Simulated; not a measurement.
# C2H3LiOZn: what the fields show

```xyz
8

C     0.6010    0.6090    0.4732
C     1.4422    1.6332    0.1012
Li   -0.6553    1.4127    2.8382
O    -0.4232    0.7200    1.2606
Zn    1.7071    1.8491    2.5019
H     0.8695   -0.4123    0.1618
H     1.1069    2.6669    0.1662
H     2.2559    1.4301   -0.5882
```

Geometry: B3LYP/6-31G*.

These are results of isolated molecule in a Gaussian basis; Kohn-Sham density functional theory, functional PBE0, not measurements.

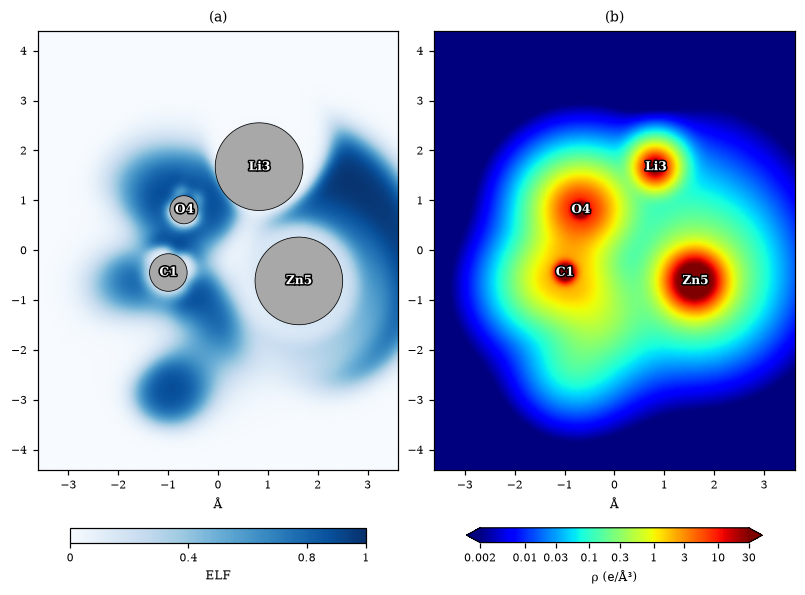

Figure 1. (a) electron localisation function; (b) total electron density on the plane of atoms O4, Li3 and Zn5. Grey discs cover the atomic cores in the ELF map.

What does the map show?

- The plane passes through C, Li, O and Zn nuclei.
- C–O (1.30 Å): ρ is about 2.7 e/Å³ halfway; the ELF peaks at about 0.90 between the atoms: a shared but strongly polarised pair.
- Li–O (1.74 Å): the density is about 0.59 e/Å³ at the midpoint; the ELF peaks at about 0.85 in the valence shell of O, 0.6 Å from its nucleus, and falls to about 0.15 next to Li: a closed-shell, largely ionic contact.
- Li–Zn (2.43 Å): ρ at the midpoint is about 0.2 e/Å³; the ELF is about 0.40 at the midpoint.

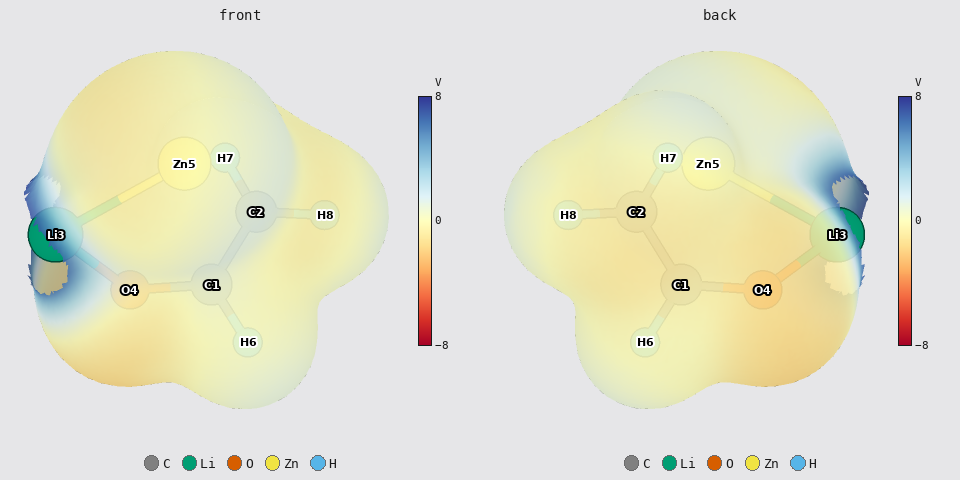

Figure 2. The molecular electrostatic potential painted on the density surface at 0.004 e/bohr³, seen from the front and from behind; red is negative and blue positive.

Describe the electrostatic potential map.

The most negative region (about −1.7 V) lies over O4, the most positive (about +6.4 V) over Li3. O4 is the likeliest acceptor of a hydrogen bond.

How polar is the molecule by this calculation?

Its dipole moment is 2.42 D.

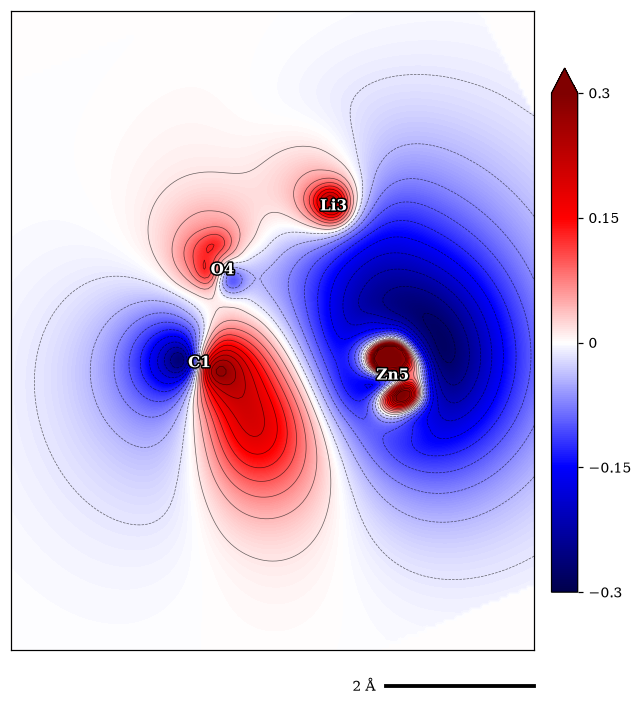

Figure 3. The HOMO on the plane of atoms O4, Li3 and Zn5 (values in Å⁻³ᐟ²; the overall sign is arbitrary).

What is the character of this orbital?

It lies mainly on Zn5 (about 55 %), C2 (about 15 %), Li3 (about 10 %) and C1 (about 10 %). Its energy is −5.27 eV.

Timing: the run behind this (8 atoms in its input) took 5.1 s (wall time) on one thread of AMD EPYC 9R45 (Zen 5). Command: `dft run input.yaml --threads 1 --pin off --max-ram 2610MiB --events-out events.jsonl --progress --plain --runs-dir runs`. The host was shared, so the time is rough. The program was a development build.
